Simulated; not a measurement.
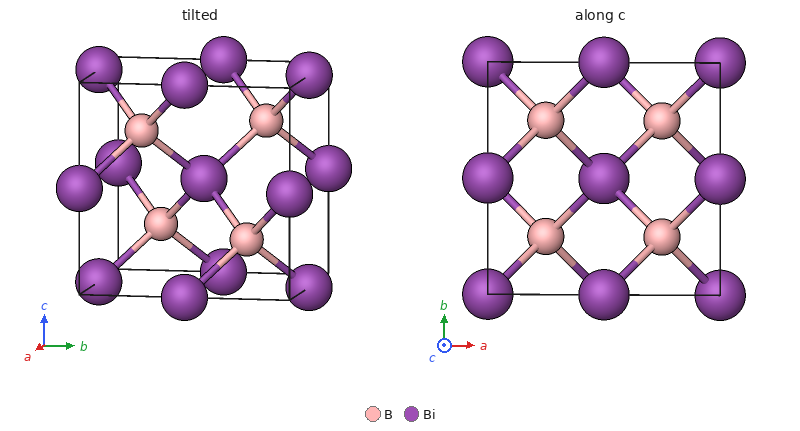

Crystal structure, ball-and-stick style, seen slightly off an axis and along the c axis. The frame is the drawn cell (a repeat of the simulation cell); atoms at its boundary are shown with their periodic copies.

BiB, a = 5.476 Å, b = 5.476 Å, c = 5.476 Å, α = 90.29°, β = 90.29°, γ = 90.29°. Strictly the space group is R3m (No. 160, within 0.01 Å). It is a distorted form of a face-centred cubic structure, space group F-43m (No. 216) within 0.25 Å: zinc blende (sphalerite type). Provenance: a structure type filled with these elements by a generator (whether the compound takes this form wasn't checked). The cell was then strained or its atoms displaced on purpose. It went into a calculation with the program.

This one geometry was computed with an electronic-structure code (DFT, plane waves, PAW) at three levels of theory: r2SCAN, PBE and HSE06. It was relaxed with r2SCAN and then strained.

Q: Which level gives the highest pressure at this volume, and what does that say about its equilibrium volume?

A: Highest: PBE (1.9 GPa), which points to the largest equilibrium volume. Lowest, with the smallest volume: HSE06 (-1.2 GPa). Levels within 0.5 GPa of each other can't be told apart.

Q: How does the band gap change with the level of theory?

A: PBE: a gap of 0.31 eV, direct; r2SCAN: a gap of 0.41 eV, direct; HSE06: a gap of 0.86 eV, indirect.

Q: Collect the results in a table.

A:
| level | cutoff (eV) | k-mesh of the run's cell | gap (eV) | pressure (GPa) |
| --- | --- | --- | --- | --- |
| r2SCAN | 500 | 8×8×8 | 0.41 | 0.6 |
| PBE | 420 | 8×8×8 | 0.31 | 1.9 |
| HSE06 | 420 | 6×6×6 | 0.86 | -1.2 |

Gaps are taken on the k-mesh, the band path or extra points of each run.

Wall times with 2 atoms in the input: PBE single point, 2.4 s; r2SCAN single point, 5.1 s; HSE06 single point, 58 s. They ran on 4 threads of Arm Neoverse N1. Launch command: `dft run input.yaml --threads 4 --pin off --max-ram 3686MiB --backend cpu --events-out ev --progress --plain --runs-dir out`. Each time covers all that its run computed. The hosts were shared, so the times are rough. The program was a development build.
